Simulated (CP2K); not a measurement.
# CH6B2O (SMILES BB(C)O): PM6

Aim: the vertical singlet–triplet gap of CH6B2O at PM6, from 2 runs. 

The calculation is run with CP2K 2026.2.

6 further runs of the same task are left out: 1 that didn't finish, 5 set aside as unsound or not needed. Runs told in other sessions of the task aren't counted.

## 1. The molecule

The species is CH6B2O (10 atoms), meant as a singlet with charge 0. SMILES: `BB(C)O`. Geometry: relaxed at PBE0-D4/def2-TZVP. This is one conformer, not always the lowest.

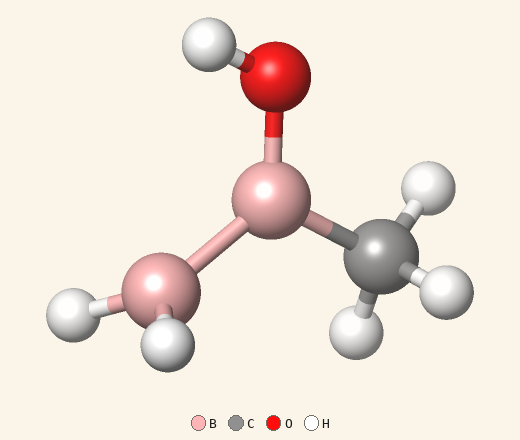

Viewed from a chosen angle; boron pink, carbon grey, oxygen red, hydrogen white.

## 2. The energy at PM6

File run.inp:

```
&GLOBAL
   PROJECT run
   RUN_TYPE ENERGY
   PRINT_LEVEL MEDIUM
&END GLOBAL

&FORCE_EVAL
   METHOD QS
   &DFT
      &QS
         METHOD PM6
         EPS_DEFAULT 1.0E-10
         &SE
            &COULOMB
               CUTOFF [angstrom] 50
               RC_RANGE [angstrom] 0
            &END COULOMB
            &EXCHANGE
               CUTOFF [angstrom] 50
               RC_RANGE [angstrom] 0
            &END EXCHANGE
         &END SE
      &END QS
      &POISSON
         PERIODIC NONE
         POISSON_SOLVER ANALYTIC
      &END POISSON
      &SCF
         SCF_GUESS ATOMIC
         EPS_SCF 1.0E-07
         MAX_SCF 30
         &OT
            MINIMIZER DIIS
            PRECONDITIONER FULL_ALL
         &END OT
         &OUTER_SCF
            EPS_SCF 1.0E-07
            MAX_SCF 10
         &END OUTER_SCF
      &END SCF
      &PRINT
         &MOMENTS
            PERIODIC F
            REFERENCE COM
            MAX_MOMENT 1
         &END MOMENTS
         &MO_CUBES
            NLUMO 5
            NHOMO -1
            WRITE_CUBE F
         &END MO_CUBES
         &HIRSHFELD OFF
         &END HIRSHFELD
      &END PRINT
   &END DFT
   &SUBSYS
      &CELL
         ABC 13.4 13.5 13.7
         PERIODIC NONE
      &END CELL
      &COORD
         B      5.831500     7.403600     6.180700
         B      7.278300     6.622700     6.531800
         C      7.366200     5.742100     7.835000
         O      8.421500     6.694600     5.784900
         H      4.978500     6.888900     5.510600
         H      5.548500     8.475700     6.640600
         H      6.442400     5.205800     8.068700
         H      8.189300     5.024300     7.778500
         H      7.561600     6.402300     8.689500
         H      8.354200     7.256600     5.010500
      &END COORD
   &END SUBSYS
&END FORCE_EVAL
```

Run with:

```sh
$ OMP_NUM_THREADS=1 cp2k.psmp run.inp > run.out
```

Output:

```text
CP2K| version string:                                       CP2K version 2026.2
[...]
 GLOBAL| Method name                                                        CP2K
[...]
 GLOBAL| Run type                                                         ENERGY
[...]
                             - Atoms:                                         10
[...]
                             - Spherical basis functions:                     22
[...]
 Number of electrons:                                                         22
[...]
     1 OT DIIS     0.15E+00    0.0     0.55259788       -17.6248993897 -1.76E+01
[...]
    15 OT DIIS     0.15E+00    0.0     0.00000009       -22.2739524651 -5.47E-13
  *** SCF run converged in    15 steps ***
  Core-core repulsion energy [eV]:                           1179.15408986395346
  Core Hamiltonian energy [eV]:                              -970.92188541100802
  Two-electron integral energy [eV]:                        -1628.67454996615515
  Electronic energy [eV]:                                   -1785.25916039408548
  Total energy [eV]:                                         -606.10507053013225
  Atomic reference energy [eV]:                               604.20228290465309
  Heat of formation [kcal/mol]:                               -43.87932852785870
[...]
 SE_DIPOLE| Moment [Debye]          0.65506949      -0.81363238       0.55204459
 SE_DIPOLE| Derivative [a.u.]       0.00000000       0.00000000       0.00000000
 *** WARNING in qs_scf_post_se.F:140 :: Printing of MO cube files not ***
 *** implemented for Semi-Empirical method.                           ***
 ENERGY| Total FORCE_EVAL ( QS ) energy [hartree]            -22.273952465085586
[...]
```

It took 2.6 s on 1 thread of AMD EPYC, shared host; peak memory 0.19 GiB.

## 3. The triplet at the same level

File calc.inp:

```
&GLOBAL
  PROJECT_NAME calc
  RUN_TYPE ENERGY
  PRINT_LEVEL MEDIUM
&END GLOBAL

&FORCE_EVAL
  METHOD Quickstep
  &DFT
    CHARGE 0
    MULTIPLICITY 3
    UKS T
    &QS
      METHOD PM6
      EPS_DEFAULT 1.0E-10
      &SE
        &COULOMB
          CUTOFF [angstrom] 50
          RC_RANGE [angstrom] 0
        &END COULOMB
        &EXCHANGE
          CUTOFF [angstrom] 50
          RC_RANGE [angstrom] 0
        &END EXCHANGE
      &END SE
    &END QS
    &POISSON
      PERIODIC NONE
      POISSON_SOLVER ANALYTIC
    &END POISSON
    &SCF
      SCF_GUESS ATOMIC
      EPS_SCF 1.0E-07
      MAX_SCF 30
      &OT ON
        MINIMIZER DIIS
        PRECONDITIONER FULL_ALL
      &END OT
      &OUTER_SCF
        EPS_SCF 1.0E-07
        MAX_SCF 10
      &END OUTER_SCF
    &END SCF
    &PRINT
      &MOMENTS
        PERIODIC F
        REFERENCE COM
        MAX_MOMENT 1
      &END MOMENTS
      &MO_CUBES
        NLUMO 5
        NHOMO -1
        WRITE_CUBE F
      &END MO_CUBES
      &HIRSHFELD OFF
      &END HIRSHFELD
    &END PRINT
  &END DFT
  &SUBSYS
    &CELL
      ABC [angstrom] 13.4 13.5 13.7
      PERIODIC NONE
    &END CELL
    &COORD
      B      5.831500     7.403600     6.180700
      B      7.278300     6.622700     6.531800
      C      7.366200     5.742100     7.835000
      O      8.421500     6.694600     5.784900
      H      4.978500     6.888900     5.510600
      H      5.548500     8.475700     6.640600
      H      6.442400     5.205800     8.068700
      H      8.189300     5.024300     7.778500
      H      7.561600     6.402300     8.689500
      H      8.354200     7.256600     5.010500
    &END COORD
  &END SUBSYS
&END FORCE_EVAL
```

Run with:

```sh
$ OMP_NUM_THREADS=1 cp2k.psmp -i calc.inp > calc.out 2>&1
```

Output:

```text
CP2K| version string:                                       CP2K version 2026.2
[...]
 GLOBAL| Method name                                                        CP2K
[...]
 GLOBAL| Run type                                                         ENERGY
[...]
                             - Atoms:                                         10
[...]
                             - Spherical basis functions:                     22
[...]
 Number of electrons:                                                         12
[...]
     1 OT DIIS     0.15E+00    0.1     0.21312195       -17.8701525912 -1.79E+01
[...]
    15 OT DIIS     0.15E+00    0.0     0.00000006       -22.1706396378 -4.81E-12
  *** SCF run converged in    15 steps ***
  Core-core repulsion energy [eV]:                           1179.15408986395346
  Core Hamiltonian energy [eV]:                              -970.38116730099455
  Two-electron integral energy [eV]:                        -1624.13341618481627
  Electronic energy [eV]:                                   -1782.44787539340268
  Total energy [eV]:                                         -603.29378552944934
  Atomic reference energy [eV]:                               604.20228290465309
  Heat of formation [kcal/mol]:                                20.95044883594091
[...]
 SE_DIPOLE| Moment [Debye]         -2.47906871       1.00558258      -0.36109534
 SE_DIPOLE| Derivative [a.u.]       0.00000000       0.00000000       0.00000000
 *** WARNING in qs_scf_post_se.F:140 :: Printing of MO cube files not ***
 *** implemented for Semi-Empirical method.                           ***
 ENERGY| Total FORCE_EVAL ( QS ) energy [hartree]            -22.170639637796004
[...]
```

Run time: 3.3 s. Hardware: 1 thread of AMD EPYC, shared host; peak memory 0.19 GiB.

## 4. Results

Level: PM6.

| quantity | value |
| --- | --- |
| singlet: total energy | -22.27395 Eh |
| singlet: dipole moment | 1.18 D |
| singlet: heat of formation | -43.9 kcal/mol |
| triplet: total energy | -22.17064 Eh |
| triplet: dipole moment | 2.70 D |
| triplet: heat of formation | 21.0 kcal/mol |
| vertical energy of the triplet above the singlet | 2.811 eV |

In words: At this shape the triplet lies 2.81 eV (271 kJ/mol) above the singlet.
